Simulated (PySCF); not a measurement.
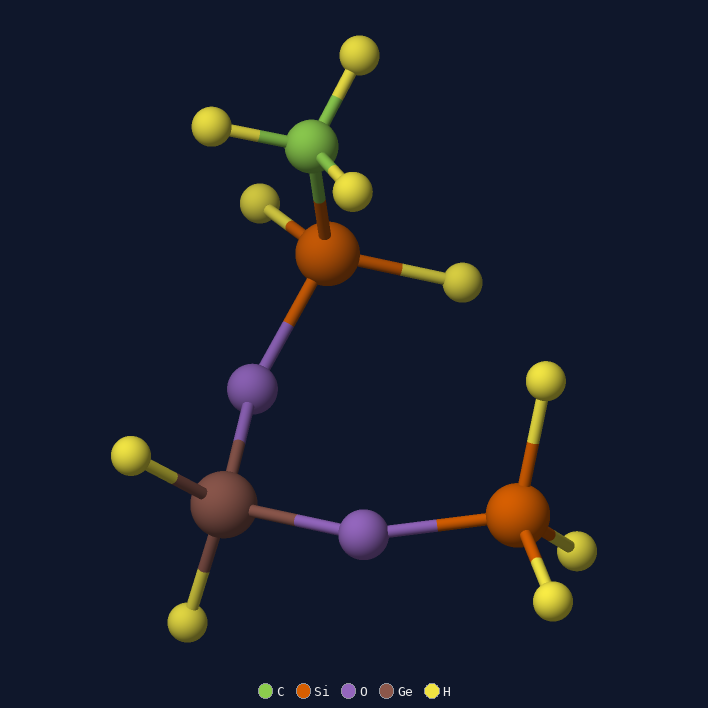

A ball-and-stick model of a molecule.

The geometry was computed by an optimisation with GFN2-xTB. No frequency run is at hand to confirm it as a minimum.

Give the formula.

CH10GeO2Si2, 16 atoms: 1 carbon, 10 hydrogen, 1 germanium, 2 oxygen and 2 silicon.

Name some functional groups or characteristic bonds that it holds.

Among them: Si–H bond, Si–O bond.

Count the bonded pairs by element.

5 Si–H, 3 C–H, 2 O–Si, 2 Ge–O, 2 Ge–H, 1 C–Si.

Write the SMILES.

C[SiH2][O][GeH2][O][SiH3]

What is the point group of this geometry?

C1.

The parts below concern this one geometry. Atoms keep their numbers from picture to picture.

Shape

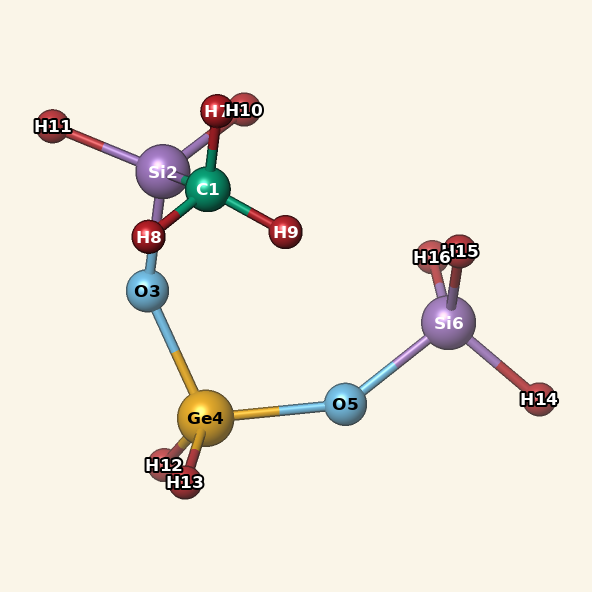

Si2 lies behind C1. The molecule seen a little off the C1–Si2 bond, C1 in front. Depth is shown by fading: the farther an atom, the more it takes the colour of the background. No frequency run is at hand to confirm it as a minimum.

What is the torsion angle H7–C1–Si2–O3? The sign is positive where the front bond must turn clockwise to cover the back bond.

−179°, antiperiplanar (anti). The bonds about C1–Si2 are staggered.

NMR shielding

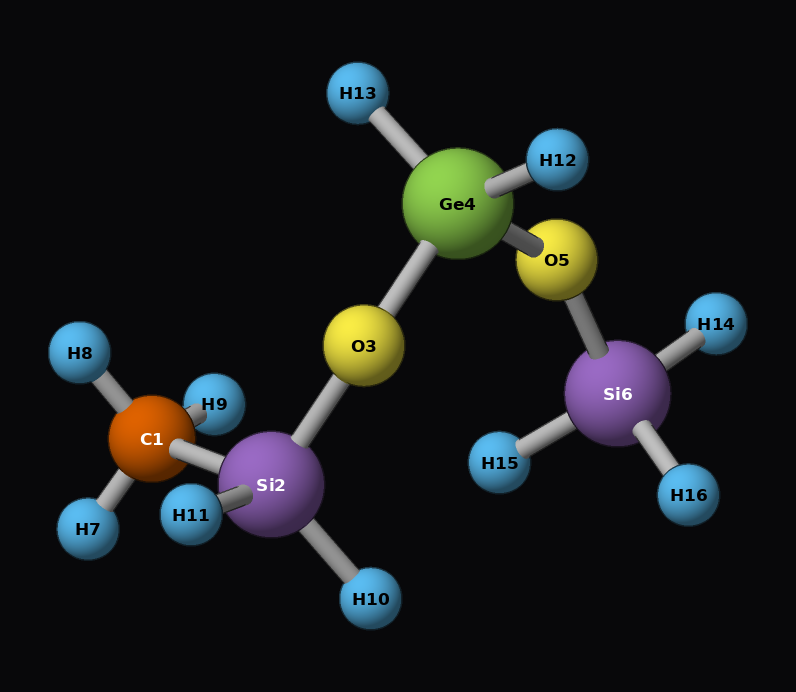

No frequency run is at hand to confirm it as a minimum. Method: GIAO PBE0/pcSseg-1 NMR shielding, non-relativistic, gas phase (PySCF 2.14.0). Principal shieldings σ11 ≤ σ22 ≤ σ33, span Ω = σ33 − σ11, skew κ = 3(σiso − σ22)/Ω.

Give the shielding tensors of the C atoms.

```
atom    σ11    σ22    σ33   σiso     Ω      κ
  C1  176.2  189.1  195.4  186.9  19.2  −0.35
```

Shieldings and span in ppm.

Electronic properties

No frequency run is at hand to confirm it as a minimum. Properties computed with PBE0/pcSseg-1, gas phase (PySCF 2.14.0).

What is the HOMO–LUMO gap?

8.46 eV.

What is the HOMO energy (Kohn–Sham orbital)?

−8.27 eV.

Give the dipole moment at this level.

0.76 D.

Charges

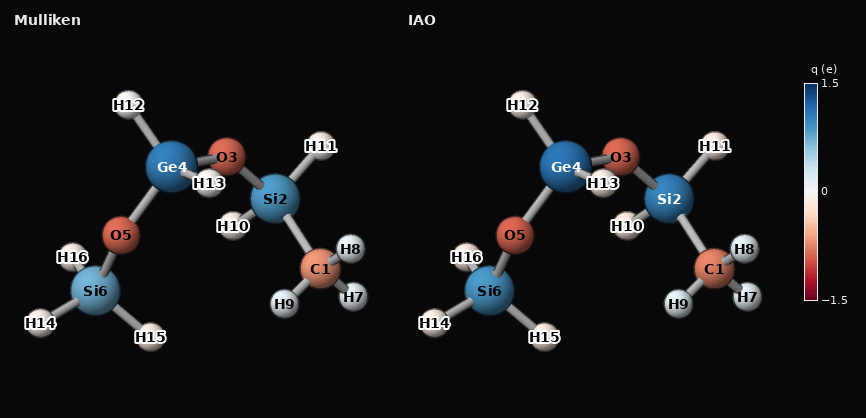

Atomic charges of one calculation by 2 schemes, on one colour scale. No frequency run is at hand to confirm it as a minimum. Level of theory: PBE0/pcSseg-1 (PySCF 2.14.0).

On which atom do the schemes disagree most?

On Si2 (from 0.85 to 1.01 e); Si6 (from 0.72 to 0.88 e).

List the charges (e), one line for each set of equivalent atoms.

```json
{"atom": "C1", "Mulliken": "−0.66", "IAO": "−0.74"}
{"atom": "Si2", "Mulliken": "0.85", "IAO": "1.01"}
{"atom": "O3", "Mulliken": "−0.84", "IAO": "−0.86"}
{"atom": "Ge4", "Mulliken": "1.04", "IAO": "1.09"}
{"atom": "O5", "Mulliken": "−0.85", "IAO": "−0.87"}
{"atom": "Si6", "Mulliken": "0.72", "IAO": "0.88"}
{"atom": "H7", "Mulliken": "0.14", "IAO": "0.16"}
{"atom": "H8", "Mulliken": "0.14", "IAO": "0.16"}
{"atom": "H9", "Mulliken": "0.15", "IAO": "0.16"}
{"atom": "H10", "Mulliken": "−0.12", "IAO": "−0.16"}
{"atom": "H11", "Mulliken": "−0.12", "IAO": "−0.14"}
{"atom": "H12", "Mulliken": "−0.03", "IAO": "−0.11"}
{"atom": "H13", "Mulliken": "−0.04", "IAO": "−0.12"}
{"atom": "H14", "Mulliken": "−0.12", "IAO": "−0.14"}
{"atom": "H15", "Mulliken": "−0.13", "IAO": "−0.16"}
{"atom": "H16", "Mulliken": "−0.12", "IAO": "−0.15"}
```

Mulliken values depend strongly on the basis set and can even reverse the polarity of a bond. The geometry is semi-empirical. Around Ge, Si such bond lengths and angles can be off by a tenth of an ångström or more and by several degrees, and values that hang on the shape move with them.

Run time: the PBE0/pcSseg-1 NMR shielding run behind this (16 atoms in its input) took 33 s of wall time on one thread (processor not recorded).
